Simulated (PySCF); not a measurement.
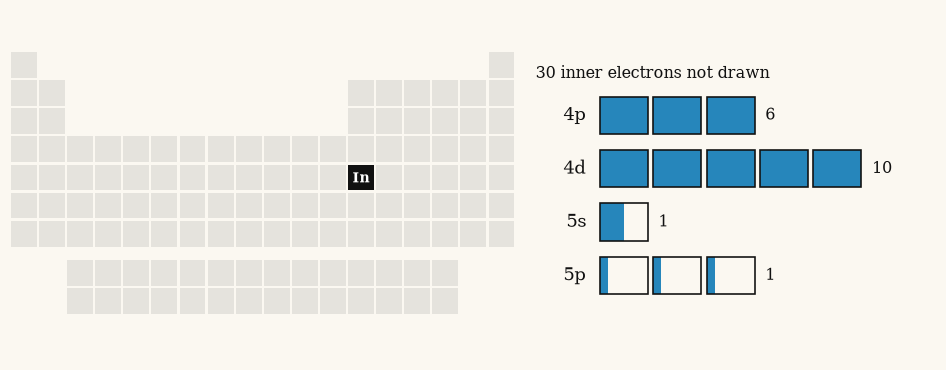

Left, the place of indium in the periodic table; right, the outer shells of the nominal configuration: a box for each of the 2l + 1 orbitals, shaded by the share of the shell that is filled, with the electron count at the right.

# Atomic calculation, with input and output: In⁺

System: In⁺, configuration 1s2 2s2 2p6 3s2 3p6 3d10 4s2 4p6 4d10 5s1 5p1, multiplicity 3.
Method: unrestricted B3LYP, x2c-QZVPPall, spin-free X2C-1e, Gaussian nucleus (PySCF).

### Input file
```python
from pyscf import gto, scf, dft, mp, cc
import basis_set_exchange as bse
mol = gto.M(atom="In 0 0 0", charge=1, spin=2, symmetry="D2h",
            basis=gto.basis.parse(bse.get_basis("x2c-QZVPPall", elements=["In"], fmt="nwchem")),
            nucmod="G")
mf = dft.UKS(mol, xc="B3LYP").sfx2c1e()
mf.irrep_nelec = {'Ag': (9, 8), 'B1g': (2, 2), 'B2g': (2, 2), 'B3g': (2, 2), 'B1u': (3, 3), 'B2u': (4, 3), 'B3u': (3, 3)}
mf.kernel()
```

The script is an equivalent of what the driver set up; the driver started from orbitals of its own, so the log can be shorter than this script's would be, and it computed the properties (radii, ⟨L²⟩, response) afterwards. It held the occupations shell by shell, which the script's counts by irreducible representation don't always enforce.

### Log (extracts)
```
damping factor = 0
level_shift factor = 0
DIIS = <class 'pyscf.scf.diis.CDIIS'>
diis_start_cycle = 1
diis_space = 10
diis_damp = 0
SCF conv_tol = 1e-09
SCF conv_tol_grad = None
number electrons alpha = 25  beta = 23
XC functionals = B3LYP
    P. J. Stephens, F. J. Devlin, C. F. Chabalowski, and M. J. Frisch.,  J. Phys. Chem. 98, 11623 (1994)
cycle= 1 E= -5880.6557908343  delta_E= -0.0251  |g|= 0.0278  |ddm|= 0.307
cycle= 2 E= -5880.65583866918  delta_E= -4.78e-05  |g|= 0.0258  |ddm|= 0.0602
cycle= 3 E= -5880.65591746893  delta_E= -7.88e-05  |g|= 0.00375  |ddm|= 0.0111
cycle= 4 E= -5880.65591869802  delta_E= -1.23e-06  |g|= 0.000577  |ddm|= 0.00175
cycle= 5 E= -5880.65591876396  delta_E= -6.59e-08  |g|= 6.31e-05  |ddm|= 0.00054
cycle= 6 E= -5880.65591876542  delta_E= -1.46e-09  |g|= 6.34e-06  |ddm|= 6.76e-05
cycle= 7 E= -5880.65591876545  delta_E= -3e-11  |g|= 4.21e-07  |ddm|= 1.23e-05
converged SCF energy = -5880.65591876545  <S^2> = 2.0007657  2S+1 = 3.0005104
```

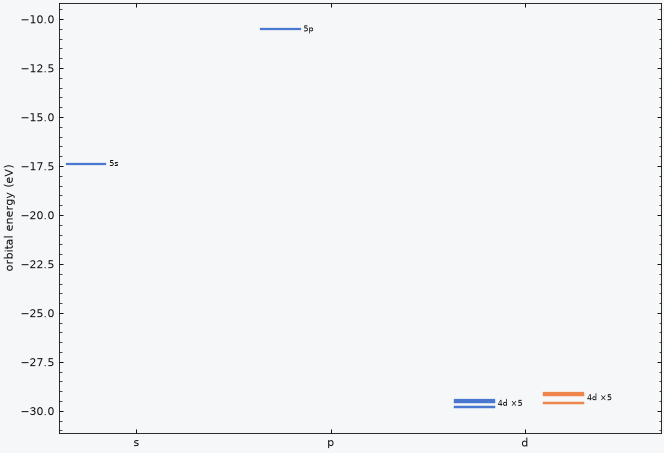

Orbital energies of the mean field, from the top down to −29.8 eV, by angular momentum, α spin at the left of each column and β at the right; ×n counts the orbitals under one label. Empty levels that the record names by l alone aren't drawn. The highest filled orbital is 5p α at −10.5 eV, the lowest empty one s β at −14.3 eV.

### Summary

- outcome: converged
- total energy: −5880.6559 hartree
- ⟨S²⟩: 2.001
- ⟨L²⟩: 2.01
- SCF iterations: 7
- hardware: 1 CPU thread, shared host
- CPU time: 4.1 s (integrals apart)

### Notes

This is not the ground configuration of the species.
